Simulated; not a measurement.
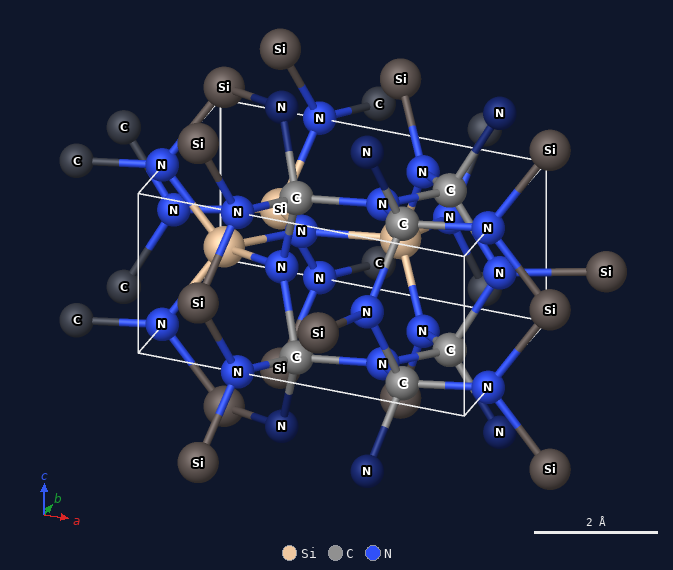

Drawn in the ball-and-stick manner and seen slightly off an axis. The lines enclose the conventional unit cell; boundary atoms appear with their images. Outside the box, the atoms bonded to those within are drawn, in fainter colours.

Si3C3N8, space group P-6 (No. 174), a = 7.042 Å, b = 7.042 Å, c = 2.668 Å, α = 90.00°, β = 90.00°, γ = 120.00°. Origin of the cell: a structure type filled with these elements by a generator (whether the compound takes this form wasn't checked). Earlier steps of the study may have refined or changed the cell and positions. It was run through an electronic-structure code as a DFT input.

This one geometry was computed with an electronic-structure code (DFT, plane waves, PAW) at four levels of theory: PBE, PBE0, r2SCAN and HSE06. It was relaxed beforehand with r2SCAN.

Q: Which level gives the highest pressure at this volume, and what does that say about its equilibrium volume?

A: Highest: PBE (5.7 GPa), which points to the largest equilibrium volume. Lowest, with the smallest volume: PBE0 (-3.2 GPa) and HSE06 (-3.1 GPa). Levels within 0.5 GPa of each other can't be told apart.

Q: How does the band gap change with the level of theory?

A: PBE: a gap of 2.29 eV, indirect; r2SCAN: a gap of 2.67 eV, indirect; HSE06: a gap of 3.78 eV, indirect; PBE0: a gap of 4.55 eV, indirect.

Q: Collect the results in a table.

A:
| level | cutoff (eV) | k-mesh of the run's cell | gap (eV) | pressure (GPa) |
| --- | --- | --- | --- | --- |
| PBE | 420 | 6×6×10 | 2.29 | 5.7 |
| PBE0 | 420 | 3×3×6 | 4.55 | -3.2 |
| r2SCAN | 500 | 6×6×10 | 2.67 | 0.0 |
| HSE06 | 420 | 3×3×6 | 3.78 | -3.1 |

Gaps are taken on the k-mesh, the band path or extra points of each run.

Wall-clock times with 14 atoms in the input: PBE band structure, 40 s; r2SCAN single point, 43 s; PBE0 single point, 59 s; HSE06 single point, 2.5 min. They ran on one NVIDIA H100 GPU, with 2 threads of AMD EPYC 7R13 (Zen 3). Each time covers all that its run computed. The hosts were shared with other jobs. The program was a development build.
